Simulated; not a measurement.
# TaPbO4: what the fields show

```
Ta Pb O
1.0
     6.57538    0.00000    0.00000
     0.00000    0.00000   -6.57538
     0.00000    6.57538    0.00000
Ta Pb O
4 4 16
Direct
  0.50000 0.50000 0.00000
  0.00000 0.50000 0.50000
  0.00000 0.00000 0.00000
  0.50000 0.00000 0.50000
  0.25000 0.75000 0.25000
  0.75000 0.75000 0.75000
  0.75000 0.25000 0.25000
  0.25000 0.25000 0.75000
  0.62633 0.87367 0.12633
  0.12633 0.87367 0.62633
  0.12633 0.37367 0.12633
  0.62633 0.37367 0.62633
  0.62633 0.62633 0.37367
  0.12633 0.62633 0.87367
  0.12633 0.12633 0.37367
  0.62633 0.12633 0.87367
  0.87367 0.87367 0.37367
  0.37367 0.87367 0.87367
  0.37367 0.37367 0.37367
  0.87367 0.37367 0.87367
  0.87367 0.62633 0.12633
  0.37367 0.62633 0.62633
  0.37367 0.12633 0.12633
  0.87367 0.12633 0.62633
```

Space group F-43m; a structure generated by program, which may or may not match a known phase; spin-polarised.

All numbers below come from DFT PBE, scalar-relativistic, plane waves, PAW.

In a PAW calculation such maps are meaningful between the atoms, not at the nuclei.

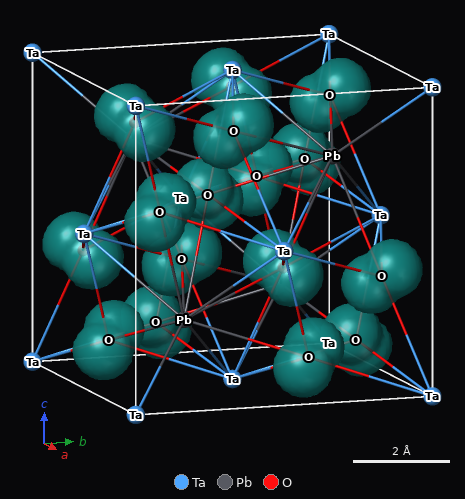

Figure 1. Isosurface of the spin density at +0.08 e/Å³ (teal), seen slightly off an axis. Sticks mark near contacts.

Where is the spin, and how is it ordered?

Answer. The spin density sits on O: +0.6 μB (×16) in one cell of 24 atoms: parallel moments (a ferromagnetic arrangement) in this solution. The cell of the calculation (6 atoms) carries 2.5 μB of net spin moment.

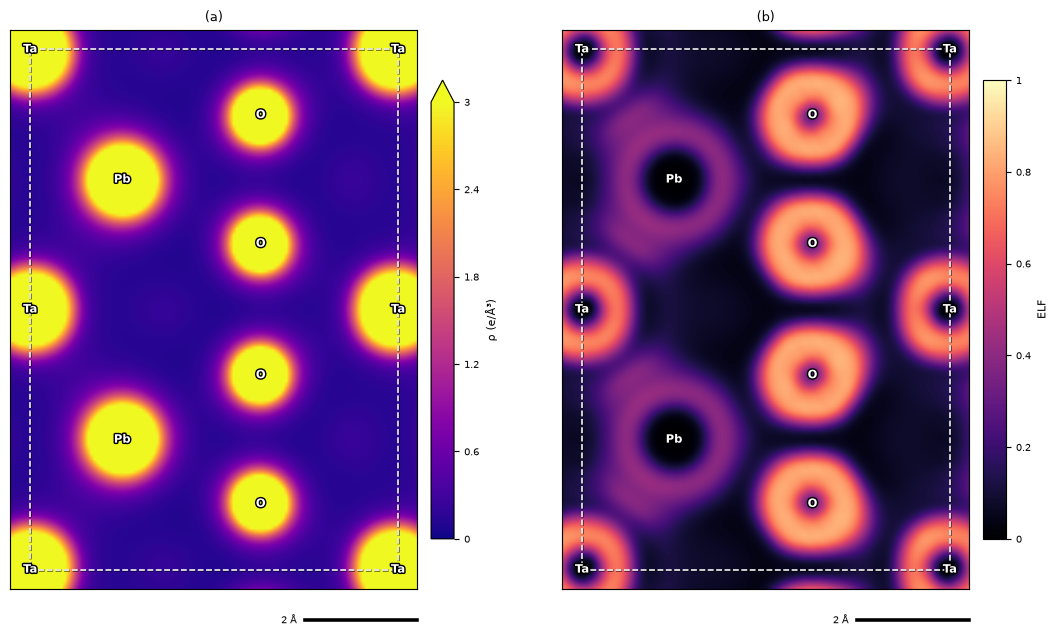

Figure 2. (a) valence electron density; (b) ELF on the (011) plane of the conventional cell.

What does the map show?

Answer. Atoms in the plane: Ta, Pb and O. Ta–O (2.72 Å): ρ at the midpoint is about 0.2 e/Å³; the ELF is about 0.15 at the midpoint: no localised pair shows between them. Pb–O (2.73 Å): the density is about 0.21 e/Å³ at the midpoint; the ELF is about 0.15 at the midpoint: no localised pair shows between them. Ta–Pb (2.85 Å): ρ is about 0.31 e/Å³ halfway; the ELF is about 0.40 at the midpoint. Between the atoms the lowest density in this plane is 0.11 e/Å³. The features right at Ta lie inside the PAW spheres, where the map follows smoothed inner orbitals and isn't to be read closely.

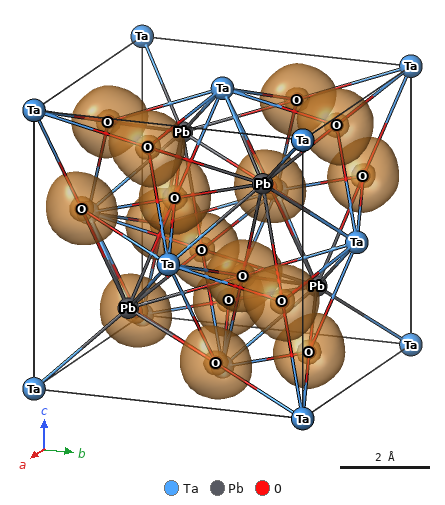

Figure 3. Isosurface of the electron localisation function at 0.65 (orange), seen slightly off an axis. Core shells and regions of very low density are left out. Sticks mark near contacts.

Where are the electrons localised?

Answer. At this value the surface marks out 16 regions wrapped around O (the valence shell of each), counted in one cell of 24 atoms. Regions shared between cells count once.

Does the calculation make it a metal, or give it a gap?

Answer. It is metallic or semimetallic at this level of theory: no gap opens; semilocal functionals without U, or without the true magnetic order, often close the gap of such compounds.

The PBE cell relaxation behind this (6 atoms in its input) took 3.6 min on one thread of Intel Xeon at 2.5 GHz (Skylake/Cascade Lake), with a peak memory of 0.5 GiB. Launch command: `dft run input.yaml --threads 1 --pin off --max-ram 2560MiB --backend cpu --events-out ev --progress --plain --runs-dir out`. The host was shared with other jobs. The program was a development build.
